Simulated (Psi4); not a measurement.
BPH4: excited-state calculation

- system: BPH4
- method: TDA (PBE0)/cc-pVTZ, RKS (Psi4 1.11)

The geometry comes from this level: GFN2-xTB.

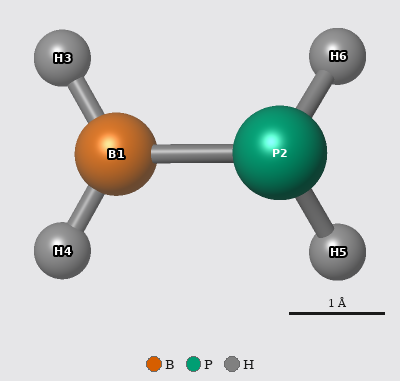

The structure (ball-and-stick view, seen on its broad side; atoms are numbered from 1 in the order of the input). Bond lengths as drawn: B–H 1.17 Å, B–P 1.84 Å and H–P 1.38 Å.

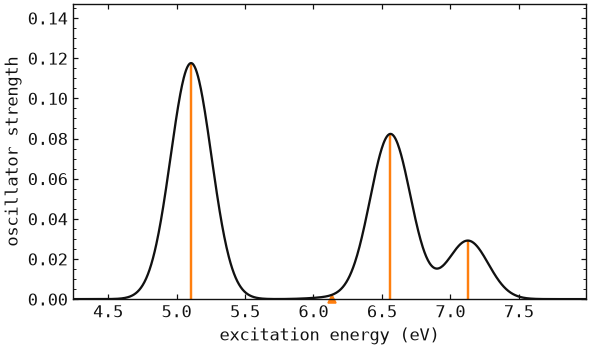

Computed excitations as sticks (degenerate states added up, dark ones marked on the axis), with a Gaussian envelope of 0.35 eV full width at half maximum, scaled to the tallest. Of the 4 states the lowest lies at 5.11 eV (f = 0.118); the strongest line is at 5.11 eV, or 243 nm (f = 0.118).

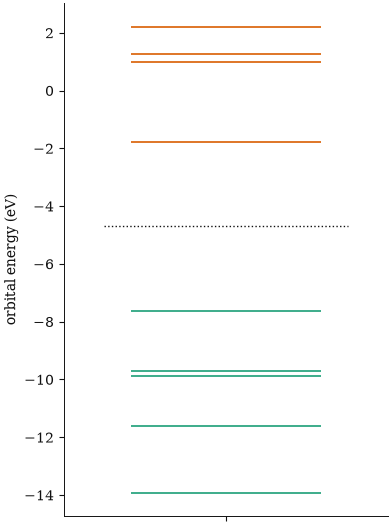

Orbital energies near the frontier; the dotted line parts filled from empty levels, and levels within 0.02 eV of each other stand side by side. Highest filled −7.63 eV, lowest empty −1.77 eV, 5.86 eV apart.

The input that produced these results follows, with the program's output.

### The input (calc.in)
```python
memory 1600 mb

molecule m {
  0 1
  B      0.002660    -0.867960     0.118880
  P      0.378740     0.928770     0.259630
  H     -0.777460    -1.351190     0.842930
  H      0.659230    -1.540870    -0.575930
  H      0.599110     1.319050    -1.043720
  H     -0.862270     1.512200     0.398210
  symmetry c1
}

set basis cc-pVTZ
set puream true
set scf_type pk
set dft_radial_points 99
set dft_spherical_points 590
set save_jk true

from psi4.driver.procrouting.response.scf_response import tdscf_excitations
e_tot, wfn = energy("pbe0", return_wfn=True)
states = tdscf_excitations(wfn, states=4, tda=True)
print_variables()
```

Command:
```bash
psi4 -n 1 calc.in calc.out
```

### Log
```
Psi4 1.11 release

   => Loading Basis Set <=

    Name: CC-PVTZ
    Role: ORBITAL
    Keyword: BASIS

         ---------------------------------------------------------
                                   SCF
                              RKS Reference
                        1 Threads,   1525 MiB Core
         ---------------------------------------------------------

  ==> Geometry <==

    Molecular point group: c1
    Full point group: C1

    Geometry (in Angstrom), charge = 0, multiplicity = 1:

       Center              X                  Y                   Z               Mass
    ------------   -----------------  -----------------  -----------------  -----------------
         B           -0.244565238631    -1.284146931529    -0.076038080714    11.009305360000
         P            0.131514761369     0.512583068471     0.064711919286    30.973761998420
         H           -1.024685238631    -1.767376931529     0.648011919286     1.007825032230
         H            0.412004761369    -1.957056931529    -0.770848080714     1.007825032230
         H            0.351884761369     0.902863068471    -1.238638080714     1.007825032230
         H           -1.109495238631     1.096013068471     0.203291919286     1.007825032230

  Running in c1 symmetry.

  Rotational constants: A =      3.03400  B =      0.44703  C =      0.41537 [cm^-1]
  Rotational constants: A =  90956.93541  B =  13401.76032  C =  12452.53368 [MHz]
  Nuclear repulsion =   46.914828234982416

  Charge       = 0
  Multiplicity = 1
  Electrons    = 24
  Nalpha       = 12
  Nbeta        = 12

  ==> Algorithm <==

  SCF Algorithm Type is PK.
  DIIS enabled.
  MOM disabled.
  Fractional occupation disabled.
  Guess Type is SAD.
  Energy threshold   = 1.00e-06
  Density threshold  = 1.00e-06
  Integral threshold = 1.00e-12

  ==> Primary Basis <==

  Basis Set: CC-PVTZ
    Blend: CC-PVTZ
    Number of shells: 46
    Number of basis functions: 120
    Number of Cartesian functions: 134
    Spherical Harmonics?: true
    Max angular momentum: 3

  ==> DFT Potential <==

   => LibXC <=

    Version 7.1.2

   => Composite Functional: PBE0 <=

    PBE0 Hyb-GGA Exchange-Correlation Functional

    Deriv               =              1
    GGA                 =           TRUE
    Meta                =          FALSE

    Exchange Hybrid     =           TRUE
    MP2 Hybrid          =          FALSE

   => Exchange Functionals <=

    0.7500   Perdew, Burke & Ernzerhof

   => Exact (HF) Exchange <=

    0.2500               HF

   => Correlation Functionals <=

    1.0000   Perdew, Burke & Ernzerhof

   => LibXC Density Thresholds  <==

    XC_HYB_GGA_XC_PBEH:  1.00E-15

   => Molecular Quadrature <=

    Radial Scheme          =       TREUTLER
    Pruning Scheme         =           NONE
    Nuclear Scheme         =       TREUTLER

    Blocking Scheme        =         OCTREE
    BS radius alpha        =              1
    Pruning alpha          =              1
    Radial Points          =             99
    Spherical Points       =            590
    Total Points           =         335013
    Total Blocks           =           2428
    Max Points             =            256
    Max Functions          =            120
    Weights Tolerance      =       1.00E-15

  ==> Integral Setup <==

  Using in-core PK algorithm.
   Calculation information:
      Number of atoms:                   6
      Number of AO shells:              46
      Number of primitives:            118
      Number of atomic orbitals:       134
      Number of basis functions:       120

      Integral cutoff                 1.00e-12
      Number of threads:                 1

  Performing in-core PK
  Using 52714860 doubles for integral storage.
  We computed 573497 shell quartets total.
  Whereas there are 584821 unique shell quartets.

  ==> DiskJK: Disk-Based J/K Matrices <==

    J tasked:                  Yes
    K tasked:                  Yes
    wK tasked:                  No
    Memory [MiB]:             1029
    Schwarz Cutoff:          1E-12

  Cached 10.0% of DFT collocation blocks in 0.099 [GiB].

  Minimum eigenvalue in the overlap matrix is 1.6644207104E-03.
  Reciprocal condition number of the overlap matrix is 2.8267759588E-04.
    Using symmetric orthogonalization.

  ==> Pre-Iterations <==

  SCF Guess: Superposition of Atomic Densities via on-the-fly atomic UHF (no occupation information).

   -------------------------
    Irrep   Nso     Nmo
   -------------------------
     A        120     120
   -------------------------
    Total     120     120
   -------------------------

  ==> Iterations <==

                        Total Energy        Delta E     RMS |[F,P]|

   @RKS iter SAD:  -367.98833636657781   -3.67988e+02   0.00000e+00
   @RKS iter   1:  -368.29266555618869   -3.04329e-01   3.75560e-03 DIIS/ADIIS
   @RKS iter   2:  -368.29293427626789   -2.68720e-04   3.44122e-03 DIIS/ADIIS
   @RKS iter   3:  -368.41983240178706   -1.26898e-01   5.76156e-04 DIIS/ADIIS
   @RKS iter   4:  -368.42286537643093   -3.03297e-03   1.79438e-04 DIIS/ADIIS
   @RKS iter   5:  -368.42315134502013   -2.85969e-04   4.46581e-05 DIIS
   @RKS iter   6:  -368.42317157748647   -2.02325e-05   6.38328e-06 DIIS
   @RKS iter   7:  -368.42317201519870   -4.37712e-07   2.32082e-06 DIIS
   @RKS iter   8:  -368.42317207754201   -6.23433e-08   4.33219e-07 DIIS
  Energy and wave function converged.

  ==> Post-Iterations <==

   Electrons on quadrature grid:
      Ntotal   =   24.0000000126 ; deviation = 1.256e-08

    Orbital Energies [Eh]
    ---------------------

    Doubly Occupied:

       1A    -77.222619     2A     -6.792977     3A     -6.606829
       4A     -4.743235     5A     -4.741622     6A     -4.739704
       7A     -0.678756     8A     -0.511766     9A     -0.426912
      10A     -0.363125    11A     -0.357150    12A     -0.280381

    Virtual:

      13A     -0.064975    14A      0.036302    15A      0.046869
      16A      0.081521    17A      0.136688    18A      0.146991
      19A      0.154192    20A      0.164348    21A      0.197444
      22A      0.210540    23A      0.226977    24A      0.271460
      25A      0.289396    26A      0.318861    27A      0.337948
      28A      0.368295    29A      0.387582    30A      0.418795
      31A      0.434921    32A      0.446304    33A      0.529902
      34A      0.543025    35A      0.623248    36A      0.646660
      37A      0.650485    38A      0.724715    39A      0.728902
      40A      0.773958    41A      0.797947    42A      0.841100
      43A      0.932052    44A      0.964614    45A      1.010224
      46A      1.011330    47A      1.082560    48A      1.144761
      49A      1.167883    50A      1.208970    51A      1.240951
      52A      1.288313    53A      1.309868    54A      1.356653
      55A      1.357870    56A      1.365321    57A      1.457609
      58A      1.484237    59A      1.485847    60A      1.541808
      61A      1.552728    62A      1.590682    63A      1.629693
      64A      1.672234    65A      1.715436    66A      1.826954
      67A      1.829217    68A      1.846687    69A      1.854083
      70A      1.959343    71A      1.973594    72A      2.035665
      73A      2.047127    74A      2.073986    75A      2.102115
      76A      2.154999    77A      2.353737    78A      2.423472
      79A      2.490497    80A      2.514352    81A      2.552696
      82A      2.713493    83A      2.788832    84A      2.871212
      85A      2.907377    86A      3.096970    87A      3.212452
      88A      3.297319    89A      3.349613    90A      3.352429
      91A      3.467269    92A      3.572609    93A      3.643860
      94A      3.659448    95A      3.664486    96A      3.694589
      97A      3.730982    98A      3.758498    99A      3.855721
     100A      3.913621   101A      3.944975   102A      3.964536
     103A      4.019779   104A      4.069169   105A      4.088954
     106A      4.168585   107A      4.225218   108A      4.251577
     109A      4.299304   110A      4.357932   111A      4.366245
     112A      4.422175   113A      4.514663   114A      4.650161
     115A      4.722195   116A      4.840587   117A      4.946292
     118A      5.190123   119A      5.955472   120A      8.825986

    Final Occupation by Irrep:
              A
    DOCC [    12 ]
    NA   [    12 ]
    NB   [    12 ]

  @RKS Final Energy:  -368.42317207754201

   => Energetics <=

    Nuclear Repulsion Energy =             46.9148282349824157
    One-Electron Energy =                -600.4055029836624726
    Two-Electron Energy =                 206.6991537700155561
    DFT Exchange-Correlation Energy =     -21.6316510988775121
    Empirical Dispersion Energy =           0.0000000000000000
    VV10 Nonlocal Energy =                  0.0000000000000000
    Total Energy =                       -368.4231720775420058

Computation Completed

Properties will be evaluated at   0.000000,   0.000000,   0.000000 [a0]

Properties computed using the SCF density matrix

 Multipole Moments:

 ------------------------------------------------------------------------------------
     Multipole            Electronic (a.u.)      Nuclear  (a.u.)        Total (a.u.)
 ------------------------------------------------------------------------------------

 L = 1.  Multiply by 2.5417464519 to convert [e a0] to [Debye]
 Dipole X            :          1.0095423           -1.1723780           -0.1628357
 Dipole Y            :          1.0209607           -0.8646373            0.1563234
 Dipole Z            :          0.8869831           -1.0727861           -0.1858030
 Magnitude           :                                                    0.2923615

 ------------------------------------------------------------------------------------

	total time  =         18 seconds =       0.30 minutes

******************************************************************************************
**********                               WARNING                                **********
**********       The names of excited state variables changed between 1.5       **********
**********     and 1.6. For a quick solution, remove the symmetry specifier     **********
**********   from the variable name. For full details, see 'Notes on Psivars'   **********
**********                        in the documentation.                         **********
******************************************************************************************

         ---------------------------------------------------------
                         TDSCF excitation energies
         ---------------------------------------------------------

  ==> Options <==

     Residual threshold  : 1.0000e-04
     Initial guess       : denominators
     Reference           : RHF
     Solver type         : TDA (Davidson)

  ==> Requested Excitations <==

      4 singlet states with A symmetry

  ==> Seeking the lowest 4 singlet states with A symmetry

                         Generalized Davidson Solver

  ==> Options <==

    Max number of iterations        = 60
    Eigenvector tolerance           = 1.0000e-04
    Max number of expansion vectors = 800

  => Iterations <=
                           Max[D[value]]     Max[|R|]   # vectors
  DavidsonSolver iter   1:   2.66226e-01  8.94843e-02     16
  DavidsonSolver iter   2:   1.17801e-02  1.42582e-02     20
  DavidsonSolver iter   3:   2.29085e-04  2.09913e-03     24
  DavidsonSolver iter   4:   4.17642e-06  2.30352e-04     28
  DavidsonSolver iter   5:   5.20535e-08  6.19788e-05     30      Converged

******************************************************************************************
**********                               WARNING                                **********
**********  Length-gauge rotatory strengths are **NOT** gauge-origin invariant  **********
******************************************************************************************

                                    Excitation Energy         Total Energy        Oscillator Strength             Rotatory Strength
     #   Sym: GS->ES (Trans)        au              eV              au          au (length)    au (velocity)    au (length)    au (velocity)
    ---- -------------------- --------------- --------------- --------------- --------------- --------------- --------------- ---------------
     1        A->A (1 A)       0.18765         5.10627        -368.23552       0.1176          0.0118          0.0001          0.0000
     2        A->A (1 A)       0.22545         6.13488        -368.19772       0.0008          0.0000          0.0001          0.0000
     3        A->A (1 A)       0.24117         6.56261        -368.18200       0.0823          0.0100         -0.0003         -0.0002
     4        A->A (1 A)       0.26196         7.12833        -368.16121       0.0291          0.0044          0.0002          0.0001

Contributing excitations
Only contributions with abs(coeff) > 1.00e-01 will be printed:

Excited State    1 (1 A):   0.18765 au   242.81 nm f = 0.1176
  Sums of squares: Xssq =  1.000000e+00
     10a  ->  13a    -0.315735 ( 9.969%)
     12a  ->  13a    -0.924719 (85.511%)

Excited State    2 (1 A):   0.22545 au   202.10 nm f = 0.0008
  Sums of squares: Xssq =  1.000000e+00
      9a  ->  13a    -0.123864 ( 1.534%)
     11a  ->  13a    -0.989577 (97.926%)

Excited State    3 (1 A):   0.24117 au   188.93 nm f = 0.0823
  Sums of squares: Xssq =  1.000000e+00
     10a  ->  13a    -0.934672 (87.361%)
     12a  ->  13a     0.283647 ( 8.046%)
     12a  ->  16a    -0.142379 ( 2.027%)

Excited State    4 (1 A):   0.26196 au   173.93 nm f = 0.0291
  Sums of squares: Xssq =  1.000000e+00
     10a  ->  14a    -0.113802 ( 1.295%)
     12a  ->  14a    -0.984476 (96.919%)

******************************************************************************************
**********                               WARNING                                **********
**********       The names of excited state variables changed between 1.5       **********
**********     and 1.6. For a quick solution, remove the symmetry specifier     **********
**********   from the variable name. For full details, see 'Notes on Psivars'   **********
**********                        in the documentation.                         **********
******************************************************************************************

  Variable Map:
  ----------------------------------------------------------------------------
  "CURRENT ENERGY"              =>    -368.423172077542
  "CURRENT REFERENCE ENERGY"    =>    -368.423172077542
  "DD SOLVATION ENERGY"         =>       0.000000000000
  "DFT FUNCTIONAL TOTAL ENERGY" =>    -368.423172077542
  "DFT TOTAL ENERGY"            =>    -368.423172077542
  "DFT VV10 ENERGY"             =>       0.000000000000
  "DFT XC ENERGY"               =>     -21.631651098878
  "GRID ELECTRONS ALPHA"        =>      12.000000006281
  "GRID ELECTRONS BETA"         =>      12.000000006281
  "GRID ELECTRONS TOTAL"        =>      24.000000012561
  "NUCLEAR REPULSION ENERGY"    =>      46.914828234982
  "ONE-ELECTRON ENERGY"         =>    -600.405502983662
  "PCM POLARIZATION ENERGY"     =>       0.000000000000
  "PE ENERGY"                   =>       0.000000000000
  "SCF ITERATION ENERGY"        =>    -368.423172077542
  "SCF ITERATIONS"              =>       8.000000000000
  "SCF TOTAL ENERGY"            =>    -368.423172077542
  "TWO-ELECTRON ENERGY"         =>     206.699153770016
  "XC GRID RADIAL POINTS"       =>      99.000000000000
  "XC GRID SPHERICAL POINTS"    =>     590.000000000000
  "XC GRID TOTAL POINTS"        =>  335013.000000000000

  Array Variable Map:
  ----------------------------------------------------------------------------
  "CURRENT DIPOLE"              =>      -0.162835719690 ... -0.185803005331 1 by 3
  "SCF DIPOLE"                  =>      -0.162835719690 ... -0.185803005331 1 by 3
  "SCF TOTAL ENERGIES"          =>    -367.988336366578 ... -368.423172077542 1 by 9

    Psi4 run time: 0:01:04.96
```

### Summary

| quantity | value |
| --- | --- |
| outcome | converged |
| total energy | −368.423172 hartree |
| basis functions | 120 |
| HOMO | −7.63 eV |
| LUMO | −1.77 eV |
| dipole moment | 0.74 D |
| lowest excitation | 5.11 eV |
| hardware | 1 thread of AMD EPYC (Zen 3), 64 GiB of memory available, shared host |
| wall time | 67 s |
| peak memory | 0.93 GiB |
